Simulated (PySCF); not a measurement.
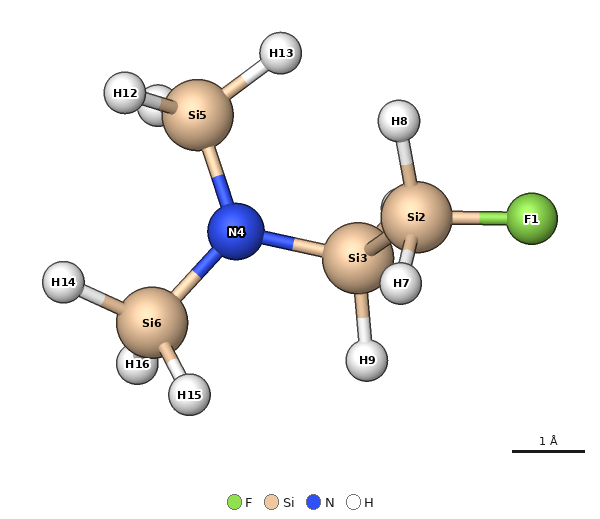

Fig. 1: The structure as given in the input (ball-and-stick view, seen at a tilt; atoms are numbered from 1 in the order of the input). Bond lengths as drawn: F–Si 1.62 Å, H–Si 1.46 to 1.47 Å, N–Si 1.74 to 1.75 Å and Si–Si 2.30 Å.

## NMR shielding calculation of Si₄NH₁₀F

System: Si₄NH₁₀F.
Method: GIAO X3LYP/cc-pVDZ NMR shielding, non-relativistic, gas phase (PySCF 2.14.0).

The geometry comes from this level: GFN2-xTB. It belongs to a series of runs on one base structure; here: X3LYP/cc-pVDZ; conv 1e-08. Figures and captions count atoms from 1; the log counts them from 0 in places.

Input
```
{"job": {"kind": "nmr", "xc": "X3LYP", "basis": "cc-pVDZ", "pop": false, "scf": {"conv": 1e-08}}, "charge": 0, "multiplicity": 1}
F      3.850270     0.280065    -0.249618
Si     2.517025     0.008977     0.630381
Si     0.770120    -0.114185    -0.855363
N     -0.724433    -0.022910     0.055518
Si    -1.329188     1.515602     0.602581
Si    -1.699024    -1.447028     0.283447
H      2.883378    -1.207101     1.361391
H      2.553000     1.117692     1.586320
H      0.725214    -1.373998    -1.615338
H      0.729745     0.955220    -1.868084
H     -2.487563     1.914798    -0.200397
H     -1.710126     1.381456     2.009203
H     -0.238709     2.480586     0.458526
H     -2.519812    -1.241882     1.474215
H     -0.781115    -2.570179     0.474411
H     -2.546382    -1.668169    -0.891120
```

The first line tells a small driver script what to run in PySCF; the rest is the geometry in Å.

Command:
```bash
OMP_NUM_THREADS=1 python <driver script> task.json out
```

The program's output
```
final grid: 124024 points
cycle   1  E = -1318.3835397667  dE =  2.982e-01  |g| = 7.597e-01  |ddm| = 6.900e+00
cycle   2  E = -1318.1764761244  dE =  2.071e-01  |g| = 1.287e+00  |ddm| = 2.859e+00
cycle   3  E = -1318.4930026214  dE = -3.165e-01  |g| = 5.690e-02  |ddm| = 1.751e+00
cycle   4  E = -1318.4936491409  dE = -6.465e-04  |g| = 3.668e-02  |ddm| = 1.940e-01
cycle   5  E = -1318.4939829845  dE = -3.338e-04  |g| = 1.272e-02  |ddm| = 7.637e-02
cycle   6  E = -1318.4940141915  dE = -3.121e-05  |g| = 9.509e-04  |ddm| = 2.131e-02
cycle   7  E = -1318.4940145445  dE = -3.531e-07  |g| = 2.766e-04  |ddm| = 4.314e-03
cycle   8  E = -1318.4940145696  dE = -2.509e-08  |g| = 5.343e-05  |ddm| = 8.583e-04
cycle   9  E = -1318.4940145705  dE = -8.313e-10  |g| = 9.531e-06  |ddm| = 1.466e-04
converged SCF energy = -1318.4940145705

GIAO shielding tensors (ppm)
atom      isotropic    diamagn.    paramagn.     s11        s22        s33       span
  0 F      434.750     460.838     -26.089    376.714    454.365    473.170     96.456
  1 Si     417.517     879.042    -461.526    363.939    384.116    504.496    140.557
  2 Si     451.310     883.888    -432.579    413.874    429.683    510.373     96.499
  3 N      300.975     306.146      -5.170    289.673    298.392    314.861     25.188
  4 Si     459.188     882.955    -423.767    415.791    440.932    520.842    105.051
  5 Si     458.554     882.808    -424.255    415.534    437.994    522.133    106.599
  6 H       26.364      29.551      -3.187     22.979     25.788     30.325      7.346
  7 H       26.353      30.046      -3.693     23.083     26.062     29.914      6.831
  8 H       26.777      31.512      -4.736     23.164     26.015     31.150      7.986
  9 H       26.754      31.319      -4.565     23.054     25.528     31.682      8.628
 10 H       27.226      30.276      -3.050     23.471     24.961     33.246      9.775
 11 H       27.284      31.195      -3.911     23.709     25.395     32.747      9.038
 12 H       27.173      31.863      -4.691     23.441     26.347     31.730      8.289
 13 H       27.321      30.751      -3.430     23.683     25.808     32.471      8.788
 14 H       27.299      31.458      -4.159     23.350     26.107     32.440      9.090
 15 H       27.227      30.255      -3.028     23.442     25.026     33.214      9.772
```

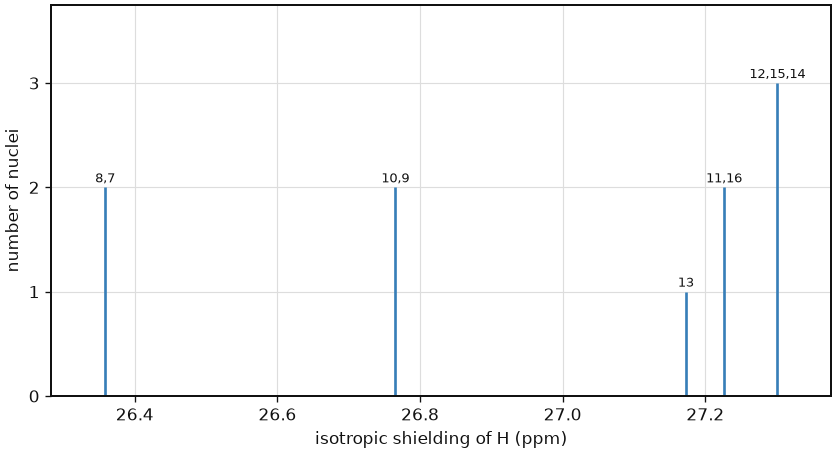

Fig. 2: Isotropic shieldings of the hydrogen nuclei in this fixed geometry, labelled by atom number; shielding grows to the right, so chemical shift grows to the left. The least shielded is H8 (26.4 ppm), the most shielded H14 (27.3 ppm).

Results in brief

- outcome: converged
- total energy: −1318.494015 hartree
- HOMO: −7.05 eV
- LUMO: −1.04 eV
- dipole moment: 1.85 D
- isotropic shielding, F: 434.7 ppm
- isotropic shielding, Si: 417.5 to 459.2 ppm
- isotropic shielding, N: 301.0 ppm
- isotropic shielding, H: 26.4 to 27.3 ppm
- hardware: 1 CPU thread, shared host
- wall time: 22 s
- peak memory: 0.75 GiB

Remarks

Settings chosen away from the usual ones: X3LYP/cc-pVDZ; conv 1e-08.

Hardware: one thread of Arm Neoverse V1. The machine was shared with other jobs.
